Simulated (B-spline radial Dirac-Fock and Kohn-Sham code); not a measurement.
Radon (Z = 86). Computed with a B-spline radial atomic code: a Dirac–Hartree–Slater potential of the neutral atom, no hole, surface-current nucleus.

What should this plot look like? Total internal conversion coefficients against transition energy, at the marked points and joined by straight lines (also across edges). The total sums all shells and leaves out internal pair formation.

M1 goes from 569 at 10.0 keV to 0.00334 at 2150 keV; M2 goes from 514000 at 10.0 keV to 0.00809 at 2150 keV; M3 goes from 5.59 × 10⁸ at 10.0 keV to 0.0133 at 2150 keV; M4 goes from 2.60 × 10¹¹ at 10.0 keV to 0.0201 at 2150 keV.

The result:

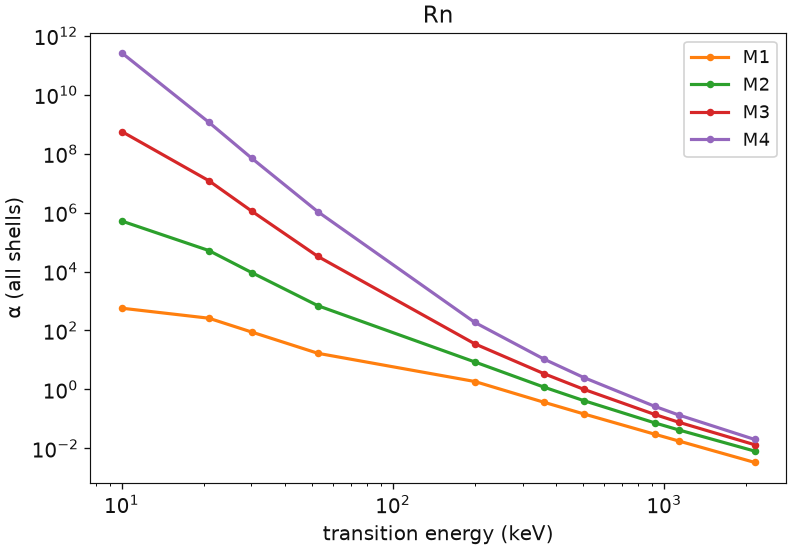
